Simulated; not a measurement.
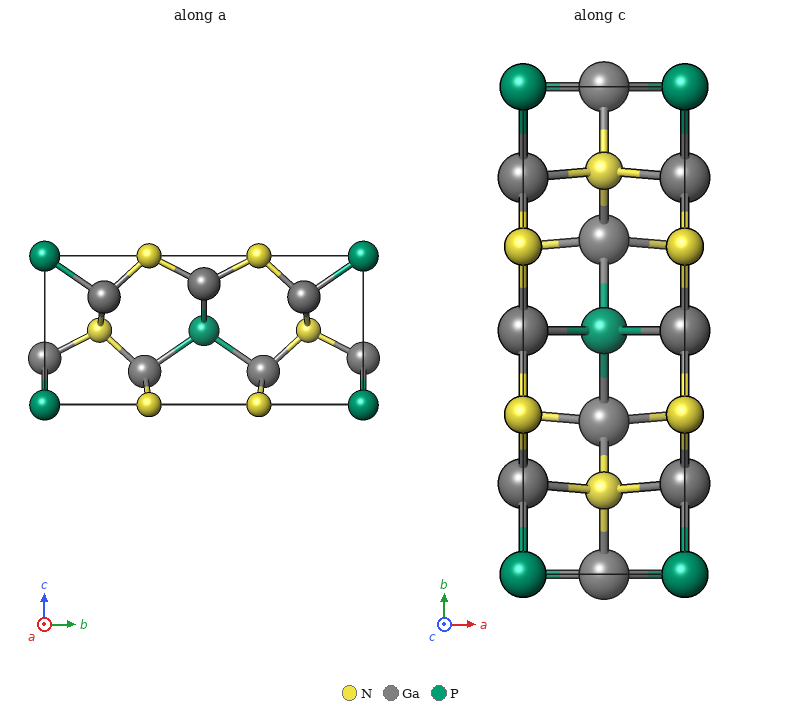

The figure gives a ball-and-stick picture of the atoms, viewed along the a axis and along the c axis. The box is the conventional unit cell; atoms on or close to its faces, edges and corners are drawn wherever they repeat.

Ga$_{3}$PN$_{2}$, space group Imm2 (No. 44), a = 3.40 Å, b = 10.25 Å, c = 4.79 Å, α = 90.00°, β = 90.00°, γ = 90.00°.

Method used: difference of finished runs, DFT, PBE, plane waves, PAW. It ran with a basis cut at 420 eV.

Is it conducting or gapped at this level?

A semiconductor at this level, with a gap of 0.15 eV.

The structure was taken from a structure type filled with these elements by a generator (whether the compound takes this form wasn't checked). Earlier steps of the study, as a rule a relaxation of our own, may have changed the cell and positions, so they can lie some per cent off the listed ones. It was the input of a calculation with the program.
